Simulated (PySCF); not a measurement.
# MoO2: the SCF solver's settings, part 2 of 2

PySCF 2.14.0; each run moves one setting of the base script, with the edits that it forces. Earlier steps stand in the parts before.

### 5 Damping 0.5

Edit 3 changes damping: none → 0.5.

The input, input.py:

```python
from pyscf import gto, scf, mp

mol = gto.M(
    atom='Mo 0 0 -0.2502; O 1.3158 0 0.7663; O -1.3158 0 0.7663',
    basis='lanl2dz',
    ecp={'Mo': 'lanl2dz'},
    charge=0,
    spin=0,
    symmetry=True,
    verbose=4,
)
mf = scf.RHF(mol)
mf.level_shift = 0.3
mf.damp = 0.5
mf.diis_start_cycle = 8
mf.kernel()
mp.MP2(mf, frozen=2).kernel()
mf.dip_moment()
print('orbital energies (hartree):', mf.mo_energy[..., max(0, mol.nelec[1]-3):mol.nelec[0]+3].round(4))
```

The run is started by

```console
OMP_NUM_THREADS=1 python input.py
```

Output:

```text
PySCF version 2.14.0

[INPUT] verbose = 4
[INPUT] num. atoms = 3
[INPUT] num. electrons = 30
[INPUT] charge = 0
[INPUT] spin (= nelec alpha-beta = 2S) = 0
[INPUT] symmetry True subgroup None
[INPUT] Mole.unit = angstrom
[INPUT] Symbol           X                Y                Z      unit          X                Y                Z       unit  Magmom
[INPUT]  1 Mo     0.000000000000   0.000000000000  -0.250200000000 AA    0.000000000000   0.000000000000  -0.472809476366 Bohr   0.0
[INPUT]  2 O      1.315800000000   0.000000000000   0.766300000000 AA    2.486501634703   0.000000000000   1.448097129254 Bohr   0.0
[INPUT]  3 O     -1.315800000000   0.000000000000   0.766300000000 AA   -2.486501634703   0.000000000000   1.448097129254 Bohr   0.0

nuclear repulsion = 84.1601822115316
point group symmetry = C2v
symmetry origin: [0.         0.         0.05709579]
symmetry axis x: [-0. -1. -0.]
symmetry axis y: [1. 0. 0.]
symmetry axis z: [0. 0. 1.]
num. orbitals of irrep A1 = 17
num. orbitals of irrep A2 = 4
num. orbitals of irrep B1 = 7
num. orbitals of irrep B2 = 12
number of shells = 17
number of NR pGTOs = 93
number of NR cGTOs = 40
basis = lanl2dz
ecp = {'Mo': 'lanl2dz'}

******** <class 'pyscf.scf.hf_symm.SymAdaptedRHF'> ********
method = SymAdaptedRHF
initial guess = minao
damping factor = 0.5
level_shift factor = 0.3
DIIS = <class 'pyscf.scf.diis.CDIIS'>
diis_start_cycle = 8
diis_space = 8
diis_damp = 0
SCF conv_tol = 1e-09
SCF conv_tol_grad = None
SCF max_cycles = 50
direct_scf = True
direct_scf_tol = 1e-13
Freeze 0 electrons in irreps []
    30 free electrons in irreps A1 A2 B1 B2
Set gradient conv threshold to 3.16228e-05
Initial guess from minao.
init E= -214.996834064865
HOMO (B1) = 0.357489988357006  LUMO (A1) = 0.359060362828132  gap/eV = 0.04273
cycle= 1 E= -214.379849110712  delta_E= 0.617  |g|= 2.09  |ddm|= 4.11
HOMO (B1) = 0.00443387396575567  LUMO (A1) = 0.143112476366914  gap/eV = 3.77364
cycle= 2 E= -216.187220026935  delta_E= -1.81  |g|= 0.567  |ddm|= 2.56
HOMO (B1) = -0.18619484168598  LUMO (A1) = 0.268991426506876  gap/eV = 12.38625
cycle= 3 E= -216.324574093867  delta_E= -0.137  |g|= 0.266  |ddm|= 0.62
HOMO (B1) = -0.259763878792442  LUMO (A1) = 0.394832069436818  gap/eV = 17.81246
cycle= 4 E= -216.357727815578  delta_E= -0.0332  |g|=  0.2  |ddm|= 0.266
HOMO (B1) = -0.293455489990099  LUMO (A1) = 0.464474612274229  gap/eV = 20.62433
cycle= 5 E= -216.376287947904  delta_E= -0.0186  |g|= 0.164  |ddm|= 0.185
HOMO (B1) = -0.309830058382245  LUMO (A1) = 0.500951105114102  gap/eV = 22.06248
cycle= 6 E= -216.388671501605  delta_E= -0.0124  |g|= 0.14  |ddm|= 0.145
HOMO (B1) = -0.318295387858881  LUMO (A1) = 0.521201097481091  gap/eV = 22.84386
cycle= 7 E= -216.397502848281  delta_E= -0.00883  |g|= 0.12  |ddm|= 0.119
HOMO (B1) = -0.330293236420901  LUMO (A1) = 0.244572429238494  gap/eV = 15.64289
cycle= 8 E= -216.413158026505  delta_E= -0.0157  |g|= 0.0763  |ddm|= 0.279
HOMO (B1) = -0.330909449442091  LUMO (A1) = 0.252277038656443  gap/eV = 15.86931
cycle= 9 E= -216.419328462518  delta_E= -0.00617  |g|= 0.0479  |ddm|= 0.168
HOMO (B1) = -0.33420738614948  LUMO (A1) = 0.25872782314016  gap/eV = 16.13459
cycle= 10 E= -216.422703215479  delta_E= -0.00337  |g|= 0.0216  |ddm|= 0.154
HOMO (B1) = -0.335745324341716  LUMO (A1) = 0.257318043301825  gap/eV = 16.13808
cycle= 11 E= -216.423393034136  delta_E= -0.00069  |g|= 0.011  |ddm|= 0.064
HOMO (B1) = -0.334100962617505  LUMO (A1) = 0.257835170487905  gap/eV = 16.10740
cycle= 12 E= -216.42358609438  delta_E= -0.000193  |g|= 0.00565  |ddm|= 0.0338
HOMO (B1) = -0.333812809896479  LUMO (A1) = 0.258254022897602  gap/eV = 16.11096
cycle= 13 E= -216.423631868241  delta_E= -4.58e-05  |g|= 0.00304  |ddm|= 0.0158
HOMO (B1) = -0.333956860580219  LUMO (A1) = 0.258056143389136  gap/eV = 16.10949
cycle= 14 E= -216.423643974129  delta_E= -1.21e-05  |g|= 0.00145  |ddm|= 0.00779
HOMO (B1) = -0.333963524801138  LUMO (A1) = 0.258157766419943  gap/eV = 16.11244
cycle= 15 E= -216.423647337848  delta_E= -3.36e-06  |g|= 0.000719  |ddm|= 0.00429
HOMO (B1) = -0.333994002090365  LUMO (A1) = 0.258118920199887  gap/eV = 16.11221
cycle= 16 E= -216.423648132674  delta_E= -7.95e-07  |g|= 0.000322  |ddm|= 0.00214
HOMO (B1) = -0.333997149277136  LUMO (A1) = 0.258142362217947  gap/eV = 16.11294
cycle= 17 E= -216.423648302824  delta_E= -1.7e-07  |g|= 0.000162  |ddm|= 0.00107
HOMO (B1) = -0.333999538399608  LUMO (A1) = 0.258130983523285  gap/eV = 16.11269
cycle= 18 E= -216.423648335793  delta_E= -3.3e-08  |g|= 7.39e-05  |ddm|= 0.00046
HOMO (B1) = -0.333995535793215  LUMO (A1) = 0.258135526257779  gap/eV = 16.11271
cycle= 19 E= -216.423648342506  delta_E= -6.71e-09  |g|= 3.18e-05  |ddm|= 0.000203
HOMO (B1) = -0.333994563021517  LUMO (A1) = 0.258135718604478  gap/eV = 16.11269
cycle= 20 E= -216.423648343929  delta_E= -1.42e-09  |g|= 1.44e-05  |ddm|= 9.35e-05
HOMO (B1) = -0.333994158110249  LUMO (A1) = 0.258136204417373  gap/eV = 16.11269
cycle= 21 E= -216.423648344255  delta_E= -3.26e-10  |g|= 6.71e-06  |ddm|= 4.63e-05
HOMO (B1) = -0.333994808246895  LUMO (A1) = -0.0418645426146762  gap/eV = 7.94927
Extra cycle  E= -216.423648344318  delta_E= -6.37e-11  |g|= 3.49e-06  |ddm|= 2.14e-05
converged SCF energy = -216.423648344318

******** <class 'pyscf.mp.mp2.RMP2'> ********
nocc = 13, nmo = 38
frozen orbitals 2
E(RMP2) = -216.946284946372  E_corr = -0.522636602053387
E(SCS-RMP2) = -216.911191891794  E_corr = -0.487543547475959
E_corr(same-spin) = -0.161100432678584
E_corr(oppo-spin) = -0.361536169374803
Dipole moment(X, Y, Z, Debye): -0.00000,  0.00000, -6.58004
orbital energies (hartree): [-0.4798 -0.4454 -0.334  -0.0419  0.0275  0.0512]
```

Run time: 1.4 s. Hardware: 1 thread of Arm Neoverse N1, shared host.

Result: E(SCF) = -216.423648 Eh (no change), 21 cycles, E(MP2) − E(SCF) = -0.52264 Eh, μ = 6.58 D (of the SCF density).

The script also starts DIIS later, which adds to the count of cycles.

### 6 Second-order solver on

Edit 4 changes second-order solver: off → on.

The input, input.py:

```python
from pyscf import gto, scf, mp

mol = gto.M(
    atom='Mo 0 0 -0.2502; O 1.3158 0 0.7663; O -1.3158 0 0.7663',
    basis='lanl2dz',
    ecp={'Mo': 'lanl2dz'},
    charge=0,
    spin=0,
    symmetry=True,
    verbose=4,
)
mf = scf.RHF(mol)
mf.level_shift = 0.3
mf = mf.newton()
mf.kernel()
mp.MP2(mf, frozen=2).kernel()
mf.dip_moment()
print('orbital energies (hartree):', mf.mo_energy[..., max(0, mol.nelec[1]-3):mol.nelec[0]+3].round(4))
```

The run is started by

```console
OMP_NUM_THREADS=1 python input.py
```

Output:

```text
PySCF version 2.14.0

[INPUT] verbose = 4
[INPUT] num. atoms = 3
[INPUT] num. electrons = 30
[INPUT] charge = 0
[INPUT] spin (= nelec alpha-beta = 2S) = 0
[INPUT] symmetry True subgroup None
[INPUT] Mole.unit = angstrom
[INPUT] Symbol           X                Y                Z      unit          X                Y                Z       unit  Magmom
[INPUT]  1 Mo     0.000000000000   0.000000000000  -0.250200000000 AA    0.000000000000   0.000000000000  -0.472809476366 Bohr   0.0
[INPUT]  2 O      1.315800000000   0.000000000000   0.766300000000 AA    2.486501634703   0.000000000000   1.448097129254 Bohr   0.0
[INPUT]  3 O     -1.315800000000   0.000000000000   0.766300000000 AA   -2.486501634703   0.000000000000   1.448097129254 Bohr   0.0

nuclear repulsion = 84.1601822115316
point group symmetry = C2v
symmetry origin: [0.         0.         0.05709579]
symmetry axis x: [-0. -1. -0.]
symmetry axis y: [1. 0. 0.]
symmetry axis z: [0. 0. 1.]
num. orbitals of irrep A1 = 17
num. orbitals of irrep A2 = 4
num. orbitals of irrep B1 = 7
num. orbitals of irrep B2 = 12
number of shells = 17
number of NR pGTOs = 93
number of NR cGTOs = 40
basis = lanl2dz
ecp = {'Mo': 'lanl2dz'}
Freeze 0 electrons in irreps []
    30 free electrons in irreps A1 A2 B1 B2

******** <class 'pyscf.soscf.newton_ah.SecondOrderSymAdaptedRHF'> ********
method = SecondOrderSymAdaptedRHF
initial guess = minao
damping factor = 0
level_shift factor = 0.3
DIIS = <class 'pyscf.scf.diis.CDIIS'>
diis_start_cycle = 1
diis_space = 8
diis_damp = 0
SCF conv_tol = 1e-09
SCF conv_tol_grad = None
SCF max_cycles = 50
direct_scf = True
direct_scf_tol = 1e-13
******** <class 'pyscf.scf.hf_symm.SymAdaptedRHF'> Newton solver flags ********
SCF tol = 1e-09
conv_tol_grad = None
max. SCF cycles = 50
direct_scf = True
direct_scf_tol = 1e-13
max_cycle_inner = 12
max_stepsize = 0.05
ah_start_tol = 1e+09
ah_level_shift = 0
ah_conv_tol = 1e-12
ah_lindep = 1e-14
ah_start_cycle = 1
ah_max_cycle = 40
ah_grad_trust_region = 2.5
kf_interval = 4
kf_trust_region = 5
canonicalization = True
Set conv_tol_grad to 3.16228e-05
Initial guess from minao.
HOMO (B1) = 0.0610552673427248  LUMO (A1) = 0.0613462435095542  gap/eV = 0.00792

WARN: A1 LUMO 0.0613462435095542 < system HOMO 0.0610552673427248

WARN: B1 HOMO 0.0610552673427248 > system LUMO 0.0613462435095542

Initial guess E= -214.055152055694  |g|= 2.14764
macro= 0  E= -215.850227948396  delta_E= -1.79508  |g|= 1.52416  2 KF 14 JK
macro= 1  E= -216.363400288098  delta_E= -0.513172  |g|= 0.327985  3 KF 17 JK
macro= 2  E= -216.423045160741  delta_E= -0.0596449  |g|= 0.0448581  3 KF 10 JK
macro= 3  E= -216.423648344332  delta_E= -0.000603184  |g|= 1.38502e-05  4 KF 15 JK
macro= 4  E= -216.423648344332  delta_E= -3.41061e-13  |g|= 4.86769e-06  1 KF 2 JK
Canonicalize SCF orbitals
macro X = 5  E=-216.423648344332  |g|= 4.86769e-06  total 14 KF 64 JK
converged SCF energy = -216.423648344332

******** <class 'pyscf.mp.mp2.RMP2'> ********
nocc = 13, nmo = 38
frozen orbitals 2
E(RMP2) = -216.946284116972  E_corr = -0.522635772639584
E(SCS-RMP2) = -216.911191180799  E_corr = -0.487542836466854
E_corr(same-spin) = -0.161100104654593
E_corr(oppo-spin) = -0.361535667984991
Dipole moment(X, Y, Z, Debye): -0.00000,  0.00000, -6.58006
orbital energies (hartree): [-0.4798 -0.4454 -0.334  -0.0419  0.0275  0.0512]
```

Wall time 1.5 s (1 thread of Arm Neoverse N1, shared host).

Result: E(SCF) = -216.423648 Eh (no change), 5 macro-iterations, E(MP2) − E(SCF) = -0.52264 Eh, μ = 6.58 D (of the SCF density).

### 7 Comparison

The summary covers parts 1 to 2.

```csv
run,E(SCF) (hartree),from base (eV),cycles,gap (eV),SCF dipole (D),after the SCF
base,-216.423648,0,18,7.95,6.58,"MP2 correlation -14.222 eV, core frozen"
damping 0.8,-216.423648,0.0000,23,7.95,6.58,"MP2 correlation -14.222 eV, core frozen"
damping 0.2,-216.423648,0.0000,20,7.95,6.58,"MP2 correlation -14.222 eV, core frozen"
damping 0.5,-216.423648,0.0000,21,7.95,6.58,"MP2 correlation -14.222 eV, core frozen"
second-order solver on,-216.423648,0.0000,5 macro,7.95,6.58,"MP2 correlation -14.222 eV, core frozen"
```

Wall time on 1 thread of Arm Neoverse N1, shared host, start-up included: base 1.5 s; damping 0.8 1.5 s; damping 0.2 1.5 s; damping 0.5 1.4 s; second-order solver on 1.5 s.

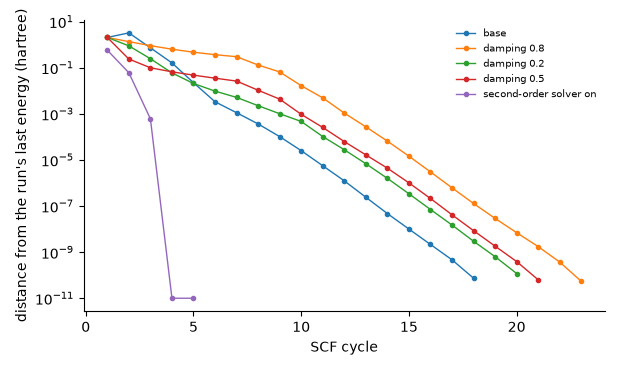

How each run approaches its own final energy.

**Reading.** No change of the SCF energy comes from damping 0.8 or damping 0.2 or damping 0.5 or second-order solver on. The base needs 18 cycles and the run with damping 0.8 needs 23.
